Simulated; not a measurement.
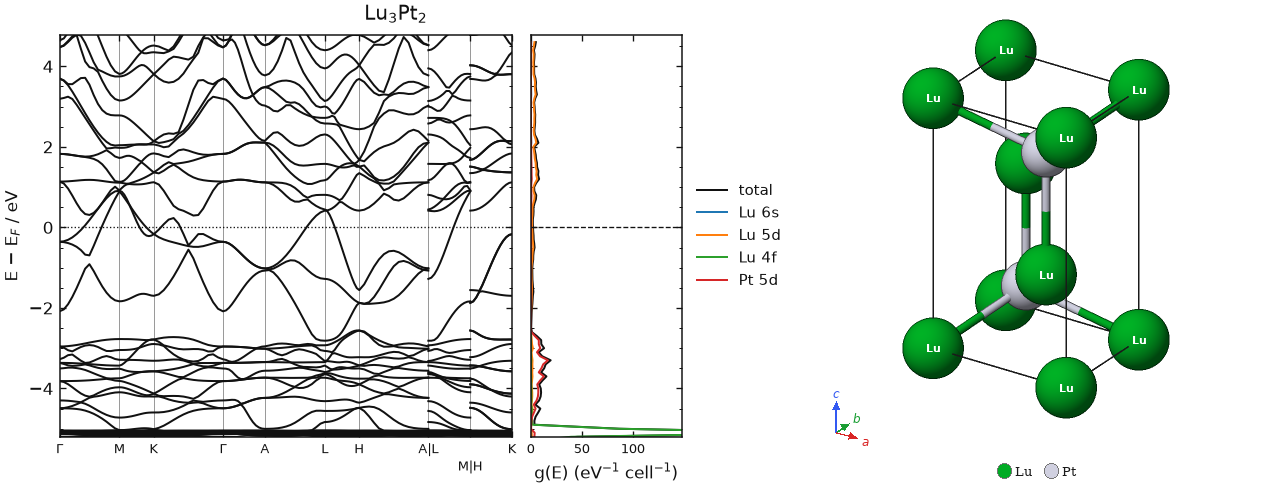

Band structure and density of states of Lu₃Pt₂, space group P-3m1, 5 atoms in the cell, beside the structure. Level of theory: DFT PBE, scalar-relativistic, plane waves, PAW, no spin polarisation, 12×12×6 k mesh, 420 eV cutoff, Gaussian smearing of 0.1 eV. Energies are counted from the Fermi level. The partial curves are projected on Löwdin-orthogonalised atomic shells.

A metal: 2 bands cross the Fermi level along this path. Bands cross the Fermi level on Γ–M, M–K, K–Γ, A–L, L–H and L–M, and not on Γ–A, H–A and H–K. At L the nearest levels lie 1.28 eV below and 0.42 eV above the Fermi level. The density of states at the Fermi level is about 2.3 per eV and cell (mean within 0.25 eV), or 0.46 per atom.

The structure is an invented one, so it need not be a known or stable phase. Spin-orbit coupling is left out, which matters for Pt and Lu.

The PBE single point behind this (5 atoms in its input) took 2.2 min of wall time on one thread of Intel Xeon Platinum 8488C (Sapphire Rapids), with a peak memory of 1.2 GiB. The host was shared, so the time is rough. The program was a development build.
